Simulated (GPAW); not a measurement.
# Screening of a field by BiCl3 monolayer

Wanted: the out-of-plane polarisability of BiCl3 monolayer.

Main program and level: GPAW 26.7.0; GPAW, PAW setups; layer in a repeated cell with vacuum, relaxation of atoms and in-plane cell, in the first sound run; inputs show where later runs differ.

### Step 1. The starting structure

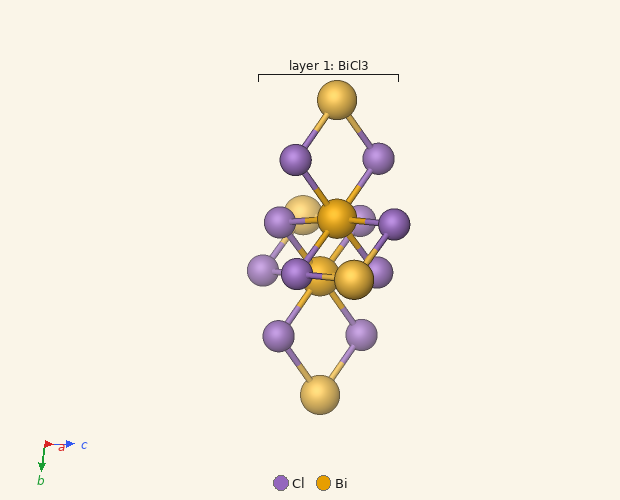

Start, viewed from the side, with the c axis across the page; chlorine purple, bismuth orange. Some periodic images of atoms are drawn too.

The cell holds 8 atoms: 6 Cl and 2 Bi. Its edges and angles: a = 6.191 Å, b = 6.191 Å, c = 20.823 Å, α = 90.0°, β = 90.0°, γ = 120.0°. Vacuum lies along c.

### Step 2. Relaxation

Forces are removed first; all later runs use this geometry.

The input, run.py:

```python
import json
import numpy as np
from ase import Atoms
from ase.filters import FrechetCellFilter
from ase.optimize import BFGS
from gpaw import GPAW, PW

slab = Atoms(
    ['Cl', 'Cl', 'Cl', 'Bi', 'Bi', 'Cl', 'Cl', 'Cl'],
    positions=[
        [3.96224, 0.00000, 9.00000],
        [-1.98112, 3.43140, 9.00000],
        [1.11438, 1.93016, 9.00000],
        [-0.00000, 3.57438, 10.41155],
        [3.09550, 1.78719, 10.41155],
        [2.22876, 0.00000, 11.82310],
        [-1.11438, 1.93016, 11.82310],
        [1.98112, 3.43140, 11.82310]],
    cell=[[6.191, 0.0, 0.0], [-3.0955, 5.36156, 0.0], [0.0, 0.0, 20.8231]],
    pbc=[True, True, True])

slab.calc = GPAW(mode=PW(600), xc='PBE', kpts={'size': (6, 6, 1), 'gamma': True},
                 occupations={'name': 'fermi-dirac', 'width': 0.05}, nbands='160%',
                 convergence={'density': 1e-05}, maxiter=200,
                 symmetry={'tolerance': 1e-3}, txt='slab.txt')
result = {}
# The in-plane cell is free; stress needs a cell that repeats along all three vectors
path = []
opt = BFGS(FrechetCellFilter(slab, mask=[1, 1, 0, 0, 0, 1]), maxstep=0.2)
opt.attach(lambda: path.append((slab.get_potential_energy(), slab.positions.tolist(), slab.get_forces().tolist())))
result['relaxed'] = bool(opt.run(fmax=0.02, steps=45))
result['path'] = path
result['cell'] = slab.cell.tolist()
print('in-plane lattice', slab.cell.cellpar().round(4)[[0, 1, 5]])
energy = slab.get_potential_energy()
fermi = slab.calc.get_fermi_level()
v = slab.calc.get_electrostatic_potential().mean((0, 1)) - fermi
n = slab.calc.get_pseudo_density().mean((0, 1))
L = slab.cell[2, 2]
z = np.arange(len(v)) * L / len(v)
low, high = slab.positions[:, 2].min(), slab.positions[:, 2].max()
below, above = np.interp([low - 6.8, high + 6.8], z, v)
slopes = [np.interp(x, z, np.gradient(v, z)) for x in (low - 6.8, high + 6.8)]
eps = np.array([[slab.calc.get_eigenvalues(k, s) for k in range(len(slab.calc.get_ibz_k_points()))]
                for s in range(slab.calc.get_number_of_spins())]) - fermi
top, bottom = eps[eps < 0].max(), eps[eps > 0].min()
dipole = slab.get_dipole_moment()[2]
print(f'energy {energy:.4f} eV, Fermi level {fermi:.4f} eV, dipole {dipole:.5f} e A')
print(f'potential 6.8 A off the faces, from the Fermi level: lower {below:.4f} eV, upper {above:.4f} eV')
print(f'slope of the potential there: lower {slopes[0]:.5f}, upper {slopes[1]:.5f} eV/A')
print(f'nearest levels on the mesh: {top:.4f} and {bottom:.4f} eV')
print('magnetic moment', round(slab.get_magnetic_moment(), 3))
result.update(energy=energy, fermi=fermi, dipole=dipole, below=below, above=above, slopes=slopes, edges=[top, bottom],
              z=z.tolist(), v=v.tolist(), n=n.tolist(), positions=slab.positions.tolist(),
              forces=slab.get_forces(apply_constraint=False).tolist(), moments=slab.get_magnetic_moments().tolist())
json.dump(result, open('result.json', 'w'))
```

Launch:

```bash
$ OMP_NUM_THREADS=1 OPENBLAS_NUM_THREADS=1 python run.py
```

Output:

```text
Step          Energy          fmax
BFGS:    0      -22.258787        4.715194
BFGS:    1      -24.399967        3.575693
BFGS:    2      -27.327366        1.290476
BFGS:    3      -27.591027        0.745543
BFGS:    4      -27.631746        0.537398
BFGS:    5      -27.650156        0.451528
BFGS:    6      -27.705808        0.407445
BFGS:    7      -27.799738        0.515591
BFGS:    8      -27.932479        0.517536
BFGS:    9      -28.061196        0.359458
BFGS:   10      -28.116002        0.143181
BFGS:   11      -28.121077        0.098925
BFGS:   12      -28.122036        0.094849
BFGS:   13      -28.123623        0.089742
BFGS:   14      -28.127386        0.082001
BFGS:   15      -28.135919        0.107650
BFGS:   16      -28.148393        0.092459
BFGS:   17      -28.155428        0.043902
BFGS:   18      -28.157432        0.010249
in-plane lattice [  7.1287   7.1287 120.    ]
energy -28.1574 eV, Fermi level -4.0439 eV, dipole 0.00011 e A
potential 6.8 A off the faces, from the Fermi level: lower 6.3165 eV, upper 6.3165 eV
slope of the potential there: lower -0.00000, upper 0.00000 eV/A
nearest levels on the mesh: -1.4684 and 1.8756 eV
magnetic moment 0.0
```

The job ended after 80 min (1 thread of Arm Neoverse V1, shared host; peak memory 1.3 GiB).

Numbers from this step:

```yaml
dipole_along_the_normal: 1.13e-4 e·Å
levels_nearest_the_fermi_level_on_the_mesh: -1.468, 1.876 eV from the Fermi level
```

The electrostatic potential energy of an electron (without an applied field's), less the Fermi level, planar mean by z:

```tsv
z (Å)	electrostatic potential energy of an electron (without an applied field's), less the Fermi level, planar mean (eV)
0	6.32
1	6.32
2	6.32
3	6.32
4	6.32
5	6.32
6	6.31
7	6.25
8	4.47
9	-7.44
10	-4.27
11	-2.09
12	-8.56
13	5.30
14	6.28
15	6.32
16	6.32
17	6.32
18	6.32
19	6.32
20	6.32
```

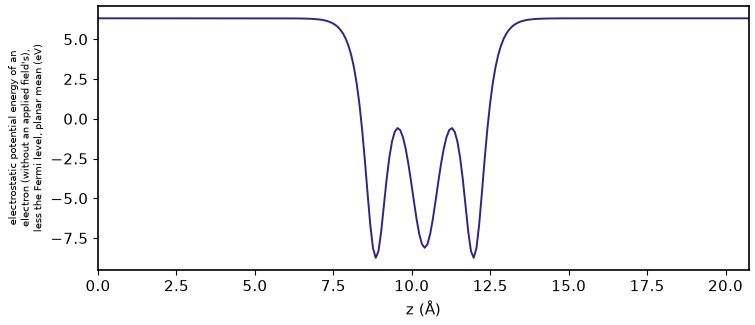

Electrostatic potential energy of an electron (without an applied field's), less the Fermi level, planar mean against z.

The pseudo valence density, planar mean oscillates, so the rows of the table below give means over windows of 2 Å about each position, cut where the curve ends. Its maxima inside the range that stand out by 2 % of the span (Å: e/Å³): 9.2: 0.347, 10.4: 0.670, 11.6: 0.347. Its minima: 9.7: 0.245, 11.1: 0.245.

The pseudo valence density, planar mean by z; means over each step:

```tsv
z (Å)	pseudo valence density, planar mean (e/Å³)
4	8.1e-7
6	6.2e-4
8	0.150
10	0.395
12	0.263
14	0.00984
16	1.2e-5
```

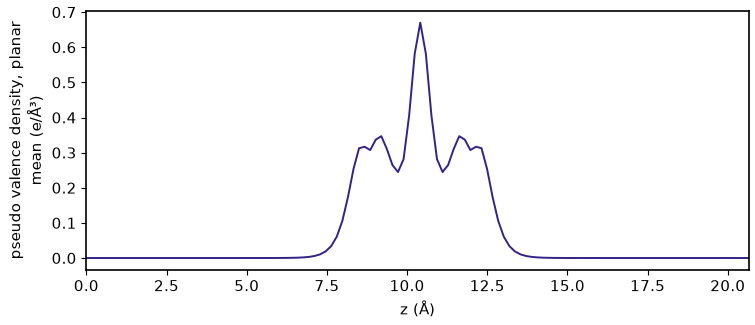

Pseudo valence density, planar mean, plotted against z.

The relaxation lowered the energy of the cell by 5.90 eV (energies extrapolated to zero smearing; the optimiser's log prints free energies). The largest force left on a free atom is 0.0069 eV/Å.

### Step 3. Plane waves, PBE

The work function is the vacuum plateau of the electrostatic potential less the Fermi level; a dipole layer lets the two faces have plateaus of their own.

This step: GPAW, PAW setups; slab in vacuum (GPAW 26.7.0).

The cell differs from the one that the last finished run ended in (c 20.823 → 21.137 Å).

The input, run.py:

```python
import json
import numpy as np
from ase import Atoms
from gpaw import GPAW, PW

slab = Atoms(
    ['Cl', 'Cl', 'Cl', 'Bi', 'Bi', 'Cl', 'Cl', 'Cl'],
    positions=[
        [4.50103, 0.00000, 9.00000],
        [-2.25051, 3.89801, 9.00000],
        [1.31384, 2.27563, 9.00000],
        [0.00000, 4.11577, 10.56874],
        [3.56435, 2.05788, 10.56874],
        [2.62768, -0.00000, 12.13748],
        [-1.31384, 2.27563, 12.13748],
        [2.25051, 3.89801, 12.13748]],
    cell=[[7.12871, 0.0, 0.0], [-3.56435, 6.17364, 0.0], [0.0, 0.0, 21.1375]],
    pbc=[True, True, False])

slab.calc = GPAW(mode=PW(400), xc='PBE', kpts={'size': (6, 6, 1), 'gamma': True},
                 occupations={'name': 'fermi-dirac', 'width': 0.05}, nbands='160%',
                 convergence={'density': 1e-05}, maxiter=200,
                 poissonsolver={'dipolelayer': 'xy'},
                 symmetry={'tolerance': 1e-3}, txt='slab.txt')
result = {}
energy = slab.get_potential_energy()
fermi = slab.calc.get_fermi_level()
v = slab.calc.get_electrostatic_potential().mean((0, 1)) - fermi
n = slab.calc.get_pseudo_density().mean((0, 1))
L = slab.cell[2, 2]
z = np.arange(len(v)) * L / len(v)
low, high = slab.positions[:, 2].min(), slab.positions[:, 2].max()
below, above = np.interp([low - 6.8, high + 6.8], z, v)
slopes = [np.interp(x, z, np.gradient(v, z)) for x in (low - 6.8, high + 6.8)]
eps = np.array([[slab.calc.get_eigenvalues(k, s) for k in range(len(slab.calc.get_ibz_k_points()))]
                for s in range(slab.calc.get_number_of_spins())]) - fermi
top, bottom = eps[eps < 0].max(), eps[eps > 0].min()
dipole = slab.get_dipole_moment()[2]
print(f'energy {energy:.4f} eV, Fermi level {fermi:.4f} eV, dipole {dipole:.5f} e A')
print(f'potential 6.8 A off the faces, from the Fermi level: lower {below:.4f} eV, upper {above:.4f} eV')
print(f'slope of the potential there: lower {slopes[0]:.5f}, upper {slopes[1]:.5f} eV/A')
print(f'nearest levels on the mesh: {top:.4f} and {bottom:.4f} eV')
print('magnetic moment', round(slab.get_magnetic_moment(), 3))
result.update(energy=energy, fermi=fermi, dipole=dipole, below=below, above=above, slopes=slopes, edges=[top, bottom],
              z=z.tolist(), v=v.tolist(), n=n.tolist(), positions=slab.positions.tolist(),
              forces=slab.get_forces(apply_constraint=False).tolist(), moments=slab.get_magnetic_moments().tolist())
json.dump(result, open('result.json', 'w'))
```

Output:

```text
energy -27.8976 eV, Fermi level -3.2237 eV, dipole -0.00042 e A
potential 6.8 A off the faces, from the Fermi level: lower 5.4616 eV, upper 5.4641 eV
slope of the potential there: lower -0.00001, upper 0.00001 eV/A
nearest levels on the mesh: -2.3245 and 1.0227 eV
magnetic moment 0.0
```

Wall time 3.2 min (1 thread); peak memory 0.48 GiB.

Numbers from this step:

```yaml
dipole_along_the_normal: -4.22e-4 e·Å
levels_nearest_the_fermi_level_on_the_mesh: -2.324, 1.023 eV from the Fermi level
upper_work_function: 5.464 eV
lower_work_function: 5.462 eV
upper_ionisation_energy: 7.789 eV
```

The electrostatic potential energy of an electron (without an applied field's), less the Fermi level, planar mean by z:

```tsv
z (Å)	electrostatic potential energy of an electron (without an applied field's), less the Fermi level, planar mean (eV)
0	5.46
2	5.46
4	5.46
6	5.46
8	4.37
10	-3.17
12	-8.54
14	5.40
16	5.46
18	5.46
20	5.46
```

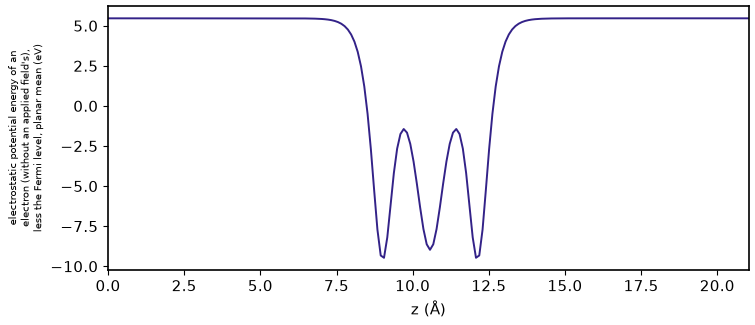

Electrostatic potential energy of an electron (without an applied field's), less the Fermi level, planar mean against z.

The pseudo valence density, planar mean oscillates, so the rows of the table below give means over windows of 2 Å about each position, cut where the curve ends. Its maxima inside the range that stand out by 2 % of the span (Å: e/Å³): 9.3: 0.349, 10.6: 0.670, 11.9: 0.349. Its minima: 9.9: 0.248, 11.2: 0.248.

The pseudo valence density, planar mean by z; means over each step:

```tsv
z (Å)	pseudo valence density, planar mean (e/Å³)
4	0
6	3.8e-4
8	0.125
10	0.396
12	0.279
14	0.0173
16	2.1e-5
```

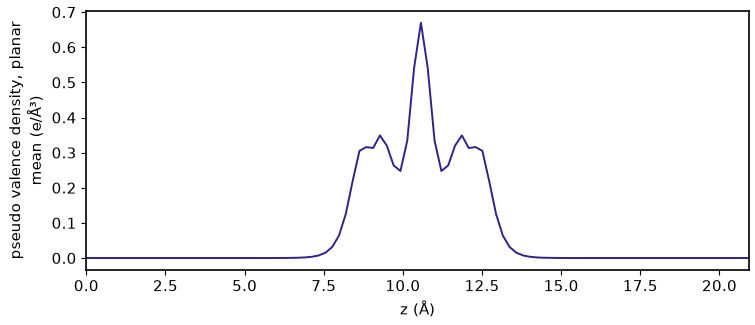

Pseudo valence density, planar mean, plotted against z.

The layer is gapped, so the Fermi level lies somewhere inside the gap, set by smearing and numerics, and these work functions are no property of the material; the band edges below the vacuum level are. The potential is flat to 9.5e-6 eV/Å where it is read, so the vacuum is wide enough.

### Step 4. In a field

A uniform field along the normal polarises the slab; the atoms stay fixed, so this is the electronic response alone.

Changes to run.py since step 3:

```diff
@@ -4,2 +4,3 @@
 from gpaw import GPAW, PW
+from gpaw.external import ConstantElectricField
 
@@ -23,2 +24,3 @@
                  poissonsolver={'dipolelayer': 'xy'},
+                 external=ConstantElectricField(-0.2, [0, 0, 1]),
                  symmetry={'tolerance': 1e-3}, txt='slab.txt')
```

Output:

```text
energy -27.9180 eV, Fermi level -3.4184 eV, dipole -0.20362 e A
potential 6.8 A off the faces, from the Fermi level: lower 5.2395 eV, upper 6.0766 eV
slope of the potential there: lower -0.00001, upper 0.00001 eV/A
nearest levels on the mesh: -2.1303 and 1.2161 eV
magnetic moment 0.0
```

The job ended after 8.1 min (1 thread; peak memory 0.77 GiB).

Numbers from this step:

```
dipole along the normal                                         : -0.2036 e·Å
levels nearest the Fermi level on the mesh                      : -2.130, 1.216 eV from the Fermi level
potential below the slab, the applied field's own ramp left out : 5.239 eV from the Fermi level
potential above the slab, the applied field's own ramp left out : 6.077 eV from the Fermi level
```

The electrostatic potential energy of an electron (without an applied field's), less the Fermi level, planar mean by z:

```tsv
z (Å)	electrostatic potential energy of an electron (without an applied field's), less the Fermi level, planar mean (eV)
0	5.66
1	5.24
2	5.24
3	5.24
4	5.24
5	5.24
6	5.24
7	5.21
8	4.18
9	-9.46
10	-3.07
11	-4.59
12	-8.11
13	4.29
14	6.01
15	6.07
16	6.08
17	6.08
18	6.08
19	6.08
20	6.08
21	5.82
```

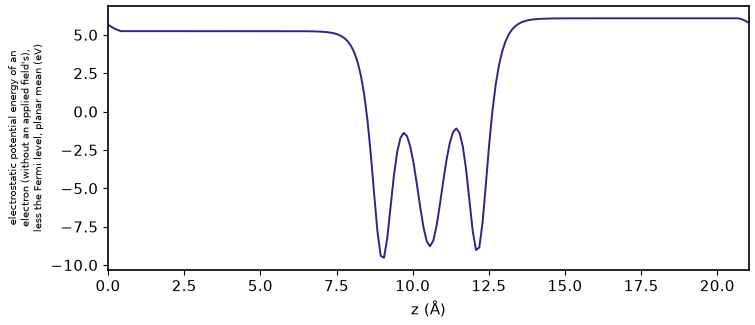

Electrostatic potential energy of an electron (without an applied field's), less the Fermi level, planar mean, plotted against z.

Force by atom:

```tsv
atom	x (eV/Å)	y (eV/Å)	z (eV/Å)	size
Cl1	-0.017	0.000	0.049	0.051
Cl2	0.008	-0.014	0.049	0.051
Cl3	0.008	0.014	0.049	0.051
Bi4	0.000	0.000	-0.164	0.164
Bi5	0.000	0.000	-0.164	0.164
Cl6	-0.031	0.000	0.061	0.068
Cl7	0.016	-0.027	0.061	0.068
Cl8	0.016	0.027	0.061	0.068
```

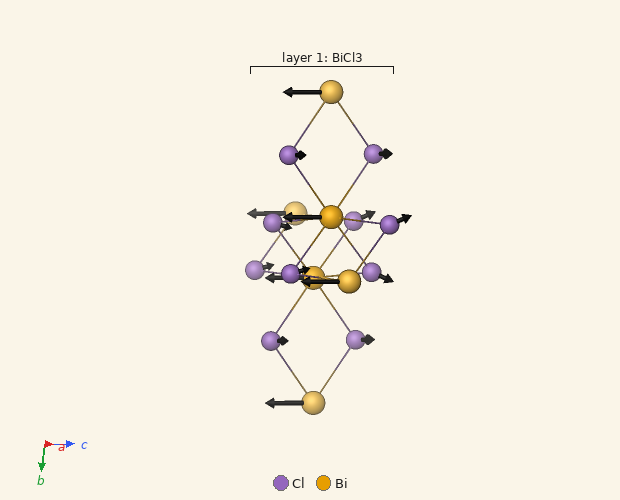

Force as arrows, the longest 0.164 eV/Å. Some periodic images of atoms are drawn too.

The dipole is now -0.204 e Å, against -4.2e-4 in the run without a field.

### Step 5. Field on

Changes to run.py since step 4:

```diff
@@ -24,3 +24,3 @@
                  poissonsolver={'dipolelayer': 'xy'},
-                 external=ConstantElectricField(-0.2, [0, 0, 1]),
+                 external=ConstantElectricField(-0.1, [0, 0, 1]),
                  symmetry={'tolerance': 1e-3}, txt='slab.txt')
```

Output:

```text
energy -27.9027 eV, Fermi level -3.4221 eV, dipole -0.10180 e A
potential 6.8 A off the faces, from the Fermi level: lower 5.4521 eV, upper 5.8706 eV
slope of the potential there: lower -0.00001, upper 0.00001 eV/A
nearest levels on the mesh: -2.1262 and 1.2208 eV
magnetic moment 0.0
```

Elapsed: 8.1 min, on 1 thread; peak memory 0.77 GiB.

Numbers from this step:

| Quantity | Value |
| --- | --- |
| dipole along the normal | -0.1018 e·Å |
| levels nearest the Fermi level on the mesh | -2.126, 1.221 eV from the Fermi level |
| potential below the slab, the applied field's own ramp left out | 5.452 eV from the Fermi level |
| potential above the slab, the applied field's own ramp left out | 5.871 eV from the Fermi level |

Electrostatic potential energy of an electron (without an applied field's), less the Fermi level, planar mean against z:

```tsv
z (Å)	electrostatic potential energy of an electron (without an applied field's), less the Fermi level, planar mean (eV)
0	5.66
1	5.45
2	5.45
3	5.45
4	5.45
5	5.45
6	5.45
7	5.42
8	4.38
9	-9.32
10	-3.02
11	-4.62
12	-8.22
13	4.11
14	5.81
15	5.87
16	5.87
17	5.87
18	5.87
19	5.87
20	5.87
21	5.74
```

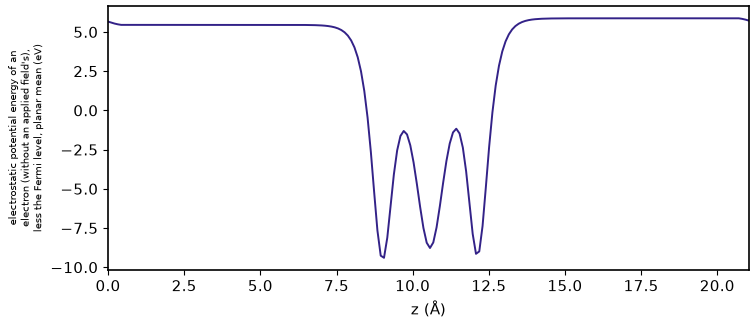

Electrostatic potential energy of an electron (without an applied field's), less the Fermi level, planar mean against z.

Force by atom:

```tsv
atom	x (eV/Å)	y (eV/Å)	z (eV/Å)	size
Cl1	-0.0047	0.0000	0.0229	0.0234
Cl2	0.0023	-0.0041	0.0229	0.0234
Cl3	0.0024	0.0041	0.0229	0.0234
Bi4	0.0000	-0.0001	-0.0821	0.0821
Bi5	0.0000	0.0000	-0.0821	0.0821
Cl6	-0.0193	0.0000	0.0323	0.0376
Cl7	0.0096	-0.0166	0.0323	0.0376
Cl8	0.0097	0.0167	0.0323	0.0376
```

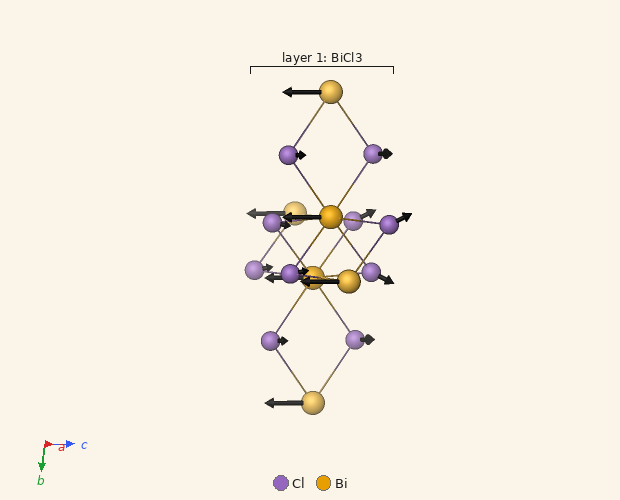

Force as arrows, the longest 0.0821 eV/Å. Some periodic images of atoms are drawn too.

The dipole is now -0.102 e Å, against -4.2e-4 in the run without a field.

### Step 6. Field on

Changes to run.py since step 5:

```diff
@@ -24,3 +24,3 @@
                  poissonsolver={'dipolelayer': 'xy'},
-                 external=ConstantElectricField(-0.1, [0, 0, 1]),
+                 external=ConstantElectricField(-0.05, [0, 0, 1]),
                  symmetry={'tolerance': 1e-3}, txt='slab.txt')
```

Output:

```text
energy -27.8989 eV, Fermi level -3.4230 eV, dipole -0.05090 e A
potential 6.8 A off the faces, from the Fermi level: lower 5.5575 eV, upper 5.7668 eV
slope of the potential there: lower -0.00001, upper 0.00001 eV/A
nearest levels on the mesh: -2.1251 and 1.2219 eV
magnetic moment 0.0
```

Run time: 8 min. Hardware: 1 thread; peak memory 0.77 GiB.

The electrostatic potential energy of an electron (without an applied field's), less the Fermi level, planar mean by z:

```tsv
z (Å)	electrostatic potential energy of an electron (without an applied field's), less the Fermi level, planar mean (eV)
0	5.66
2	5.56
4	5.56
6	5.56
8	4.48
10	-2.99
12	-8.28
14	5.71
16	5.77
18	5.77
20	5.77
```

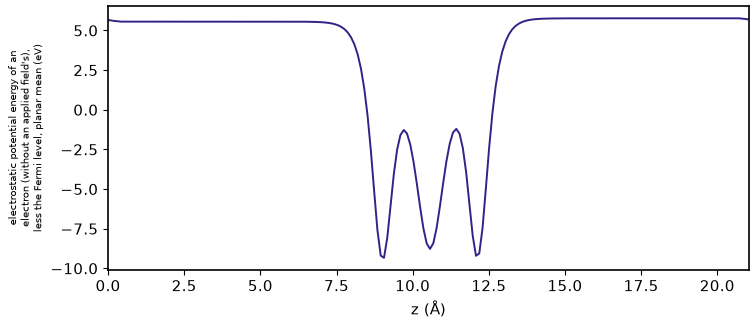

Electrostatic potential energy of an electron (without an applied field's), less the Fermi level, planar mean, plotted against z.

### Step 7. Field on

Changes to run.py since step 6:

```diff
@@ -24,3 +24,3 @@
                  poissonsolver={'dipolelayer': 'xy'},
-                 external=ConstantElectricField(-0.05, [0, 0, 1]),
+                 external=ConstantElectricField(0.05, [0, 0, 1]),
                  symmetry={'tolerance': 1e-3}, txt='slab.txt')
```

Output:

```text
energy -27.8989 eV, Fermi level -3.4231 eV, dipole 0.05090 e A
potential 6.8 A off the faces, from the Fermi level: lower 5.7670 eV, upper 5.5577 eV
slope of the potential there: lower -0.00001, upper 0.00001 eV/A
nearest levels on the mesh: -2.1250 and 1.2221 eV
magnetic moment 0.0
```

Elapsed: 8.1 min, on 1 thread; peak memory 0.77 GiB.

Table of electrostatic potential energy of an electron (without an applied field's), less the Fermi level, planar mean by z:

```tsv
z (Å)	electrostatic potential energy of an electron (without an applied field's), less the Fermi level, planar mean (eV)
0	5.66
2	5.77
4	5.77
6	5.77
8	4.67
10	-2.95
12	-8.40
14	5.50
16	5.56
18	5.56
20	5.56
```

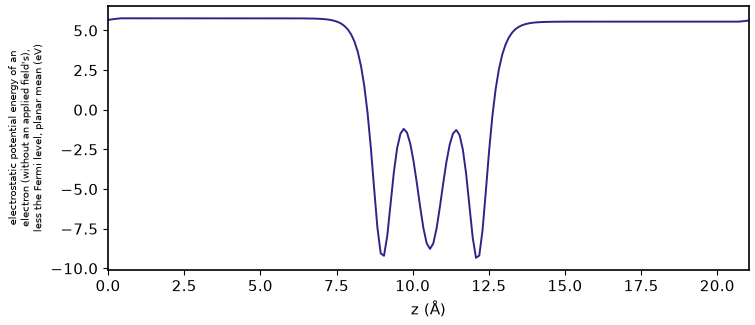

Electrostatic potential energy of an electron (without an applied field's), less the Fermi level, planar mean, plotted against z.

(Part 1 of 2 ends here.)

[Logs are printed without paths, hosts, clocks, repeated set-up lines and the standing remarks that a program may print on its own settings, such as how far it seeks lower states.]

[Hosts, paths, dates, database ids (printed as entryN), source tags and the programs' standing remarks are cut or masked in the printed files.]
